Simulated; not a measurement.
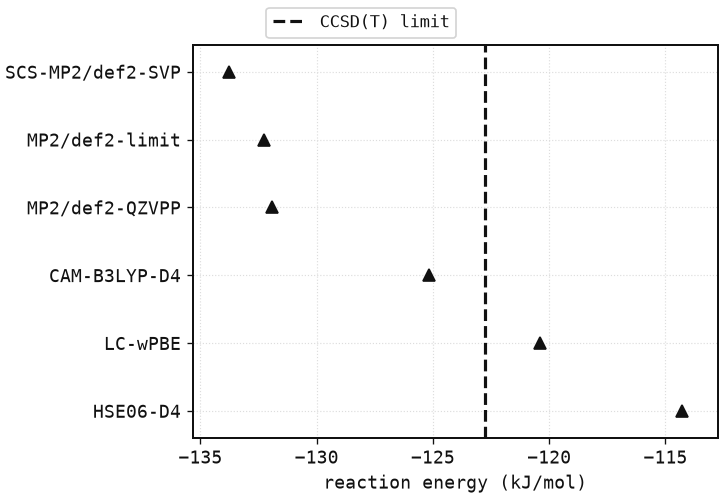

Electronic reaction energy of Si₂N₂H₇F (N[Si](N)(F)[SiH3]) + HCl (Cl) → SiN₂H₄ClF (N[Si](N)(F)Cl) + SiH₄ ([SiH4]) (SMILES in brackets) at several levels (functionals in def2-TZVPP unless a basis is named), isolated molecules at PBE0-D4 triple-zeta geometries, minima by their frequencies, no zero-point or thermal terms. The line is frozen-core CCSD(T) at the basis limit (MP2 extrapolated from triple and quadruple zeta, plus CCSD(T) less MP2 in a smaller set). No dispersion term is added to LC-wPBE. The distance of SCS-MP2/def2-SVP and MP2/def2-QZVPP to the limit includes basis error.

Q: What range do the values span, the line included?

A: From −133.8 kJ/mol (SCS-MP2/def2-SVP) to −114.3 kJ/mol (HSE06-D4).

Q: Give the values.

A:
| level | kJ/mol | less CCSD(T) limit |
| --- | --- | --- |
| SCS-MP2/def2-SVP | −133.8 | −11.0 |
| MP2/def2-limit | −132.3 | −9.5 |
| MP2/def2-QZVPP | −131.9 | −9.2 |
| CAM-B3LYP-D4 | −125.2 | −2.4 |
| LC-wPBE | −120.4 | 2.3 |
| HSE06-D4 | −114.3 | 8.4 |
| CCSD(T) limit | −122.7 | 0.0 |
